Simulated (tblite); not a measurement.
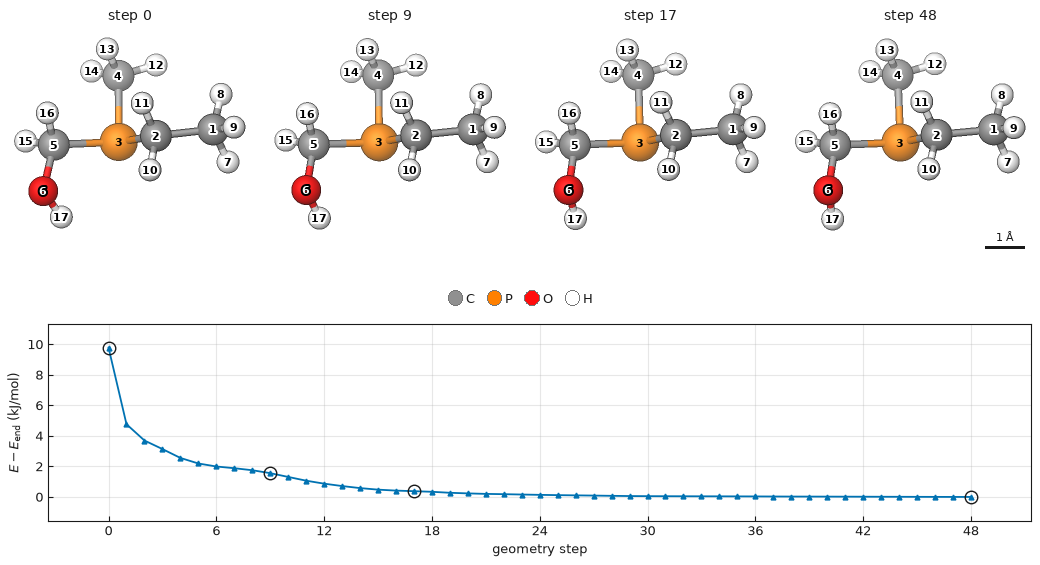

Frames of a relaxation of C4H11OP, marked on the history of the run. A ball-and-stick model, seen from a free direction.

The calculation used GFN2-xTB geometry optimisation, gas phase in tblite 0.8.0. 

### What happens along the run?

H17 moves most after the best rigid fit: 0.24 Å. By element the largest moves are H 0.24 Å, O 0.14 Å, P 0.07 Å, C 0.04 Å. Among the contacts that change: C2–P3 1.829 → 1.863 Å, P3–C5 1.850 → 1.877 Å, C4–H13 1.113 → 1.090 Å, C5–O6 1.422 → 1.406 Å. Bond angles that change, for instance: C5–O6–H17 104.6° → 108.7°, O6–C5–H15 107.3° → 111.2°, P3–C2–H10 109.2° → 106.3°. Groups turn about C5–O6 by about 25°. Over 48 geometry steps the energy falls by 9.78 kJ/mol. From step 0 to 9: O6 moves most (0.09 Å), energy −8.22 kJ/mol. From step 9 to 17: H17 moves most (0.11 Å), energy −1.18 kJ/mol. From step 17 to 48: H17 moves most (0.08 Å), energy −0.38 kJ/mol.

```csv
step,"E − E(0), kJ/mol"
0,0.00
1,-5.02
2,-6.09
3,-6.64
4,-7.23
5,-7.59
6,-7.79
7,-7.90
8,-8.03
9,-8.22
10,-8.47
12,-8.91
14,-9.20
16,-9.37
18,-9.44
20,-9.55
22,-9.60
24,-9.65
26,-9.68
28,-9.71
30,-9.73
32,-9.74
34,-9.74
36,-9.75
38,-9.76
40,-9.76
42,-9.77
44,-9.77
46,-9.78
48,-9.78
```

Time and hardware: the GFN2-xTB geometry optimisation behind this (17 atoms in its input) needed 0.27 s of wall time on one thread of Arm Neoverse V1, with a peak memory of 0.18 GiB. The host was shared, so the time is rough.
